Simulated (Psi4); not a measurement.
# PBE0/cc-pVDZ (ints tolerance 1e-10, sweep point 5) run of CH5O+ (SMILES C[OH2+])

Aim: the vertical singlet–triplet gap of CH5O+ at PBE0/cc-pVDZ (ints tolerance 1e-10, sweep point 5), from 2 runs. 

The results are computed with Psi4 1.11.

4 further runs of the same task are left out: 4 set aside as unsound or not needed.

## 1. The system as given

CH5O+: 7 atoms, total charge +1, spin state singlet. As SMILES, `C[OH2+]`. The shape is that of a PBE0-D4/def2-TZVP optimisation.

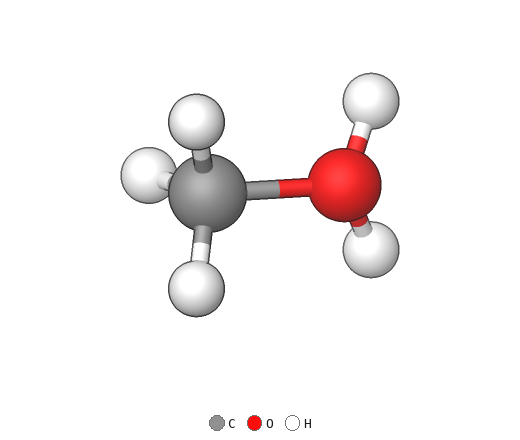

The structure, seen from a chosen angle (carbon grey, oxygen red, hydrogen white).

## 2. A single-point energy at PBE0/cc-pVDZ (ints tolerance 1e-10, sweep point 5)

Contents of ch5o.inp:

```
memory 1600 mb

molecule geom {
  1 1
  C     -0.58619304    -0.83828251    -0.62946777
  O      0.58449229     0.96130368     1.21547184
  H     -0.02532233    -2.70174144     0.02192082
  H     -2.60914486    -0.55293386    -0.43463701
  H      0.11319459    -0.39703146    -2.50993424
  H      0.11130487     2.72196151     0.96413827
  H      2.41166848     0.80672408     1.37250808
  units au
  symmetry c1
}

set puream true
set scf_type direct
set dft_radial_points 99
set dft_spherical_points 590
set ints_tolerance 1e-10
set maxiter 60

e_tot, wfn = energy('pbe0/cc-pVDZ', return_wfn=True)
```

Launch:

```console
$ psi4 ch5o.inp ch5o.out -n 1
```

ch5o.out:

```text
[...]
  Running in c1 symmetry.
[...]
  Nuclear repulsion =   46.000043810467659
[...]
  Multiplicity = 1
[...]
  Nalpha       = 9
  Nbeta        = 9
[...]
    Number of basis functions: 53
[...]
   @DF-RKS iter   1:  -115.82141134443685    5.00210e-03   7.36805e-03 ADIIS/DIIS
[...]
   @RKS iter   9:  -115.89345480035111   -3.94174e-08   7.15805e-07 DIIS
[...]
    Orbital Energies [Eh]
    ---------------------
    Doubly Occupied:
       1A    -19.606917     2A    -10.539288     3A     -1.430814
       4A     -1.003523     5A     -0.916782     6A     -0.799334
       7A     -0.743533     8A     -0.667090     9A     -0.633641
[...]
  @RKS Final Energy:  -115.89345480035111
   => Energetics <=
    Nuclear Repulsion Energy =             46.0000438104676590
    One-Electron Energy =                -242.7357409670869970
    Two-Electron Energy =                  92.5725475516570810
    DFT Exchange-Correlation Energy =     -11.7303051953888673
    Empirical Dispersion Energy =           0.0000000000000000
    VV10 Nonlocal Energy =                  0.0000000000000000
    Total Energy =                       -115.8934548003511082
[...]
 Multipole Moments:
 ------------------------------------------------------------------------------------
     Multipole            Electronic (a.u.)      Nuclear  (a.u.)        Total (a.u.)
 ------------------------------------------------------------------------------------
 L = 1.  Multiply by 2.5417464519 to convert [e a0] to [Debye]
 Dipole X            :          0.6580305           -0.1717733            0.4862572
 Dipole Y            :          1.0130350           -0.4488828            0.5641522
 Dipole Z            :          1.0438175           -1.1367621           -0.0929446
 Magnitude           :                                                    0.7505681
[...]
```

It took 6.6 s on 1 thread of Intel Xeon 6975P-C (Granite Rapids), shared host; peak memory 0.84 GiB.

## 3. The triplet at the same level

Contents of ch5o.in:

```
memory 1600 mb

molecule mol {
  1 3
  C     -0.58619304    -0.83828251    -0.62946777
  O      0.58449229     0.96130368     1.21547184
  H     -0.02532233    -2.70174144     0.02192082
  H     -2.60914486    -0.55293386    -0.43463701
  H      0.11319459    -0.39703146    -2.50993424
  H      0.11130487     2.72196151     0.96413827
  H      2.41166848     0.80672408     1.37250808
  units bohr
  symmetry c1
}

set {
  basis                cc-pVDZ
  reference            uks
  puream               true
  scf_type             direct
  dft_radial_points    99
  dft_spherical_points 590
  ints_tolerance       1e-10
  maxiter              150
}

energy('pbe0')
print_variables()
```

Launch:

```console
$ psi4 -n 1 ch5o.in ch5o.out
```

ch5o.out:

```text
[...]
  Running in c1 symmetry.
[...]
  Nuclear repulsion =   46.000043810467659
[...]
  Multiplicity = 3
[...]
  Nalpha       = 10
  Nbeta        = 8
[...]
    Number of basis functions: 53
[...]
   @DF-UKS iter   1:  -115.44930869255712    3.77105e-01   8.40155e-03 DIIS/ADIIS
[...]
   @UKS iter  14:  -115.56657968823301   -1.55140e-09   6.95072e-07 DIIS
[...]
   @S^2 Observed:                2.004208867E+00
[...]
    Orbital Energies [Eh]
    ---------------------
    Alpha Occupied:
       1A    -19.683216     2A    -10.577975     3A     -1.503343
       4A     -1.065745     5A     -0.964370     6A     -0.880501
       7A     -0.829226     8A     -0.730937     9A     -0.710693
      10A     -0.332845
    Alpha Virtual:
      11A     -0.182153    12A     -0.166203    13A     -0.131682
      14A     -0.096580    15A     -0.082514    16A      0.153003
      17A      0.162870    18A      0.182089    19A      0.282363
      20A      0.305539    21A      0.365064    22A      0.391564
      23A      0.395530    24A      0.510093    25A      0.550355
[...]
  @UKS Final Energy:  -115.56657968823301
   => Energetics <=
    Nuclear Repulsion Energy =             46.0000438104676590
    One-Electron Energy =                -241.6449300898177626
    Two-Electron Energy =                  91.7315225071887710
    DFT Exchange-Correlation Energy =     -11.6532159160716926
    Empirical Dispersion Energy =           0.0000000000000000
    VV10 Nonlocal Energy =                  0.0000000000000000
    Total Energy =                       -115.5665796882330056
[...]
 Multipole Moments:
 ------------------------------------------------------------------------------------
     Multipole            Electronic (a.u.)      Nuclear  (a.u.)        Total (a.u.)
 ------------------------------------------------------------------------------------
 L = 1.  Multiply by 2.5417464519 to convert [e a0] to [Debye]
 Dipole X            :          0.2166266           -0.1717733            0.0448534
 Dipole Y            :          0.4045836           -0.4488828           -0.0442992
 Dipole Z            :          0.6738902           -1.1367621           -0.4628720
 Magnitude           :                                                    0.4671453
[...]
```

Run time: 13 s. Hardware: 1 thread of Intel Xeon 6975P-C (Granite Rapids), shared host; peak memory 0.85 GiB.

## 4. What came out

At PBE0/cc-pVDZ (ints tolerance 1e-10, sweep point 5):

| quantity | value |
| --- | --- |
| singlet: total energy | -115.89345 Eh |
| singlet: HOMO energy | -17.24 eV |
| singlet: LUMO energy | -5.99 eV |
| singlet: HOMO–LUMO gap | 11.25 eV |
| triplet: total energy | -115.56658 Eh |
| triplet: HOMO energy (highest over α and β) | -9.06 eV |
| triplet: ⟨S²⟩ | 2.004 |
| vertical energy of the triplet above the singlet | 8.895 eV |

**Reading.** At this shape the triplet lies 8.89 eV (858 kJ/mol) above the singlet.
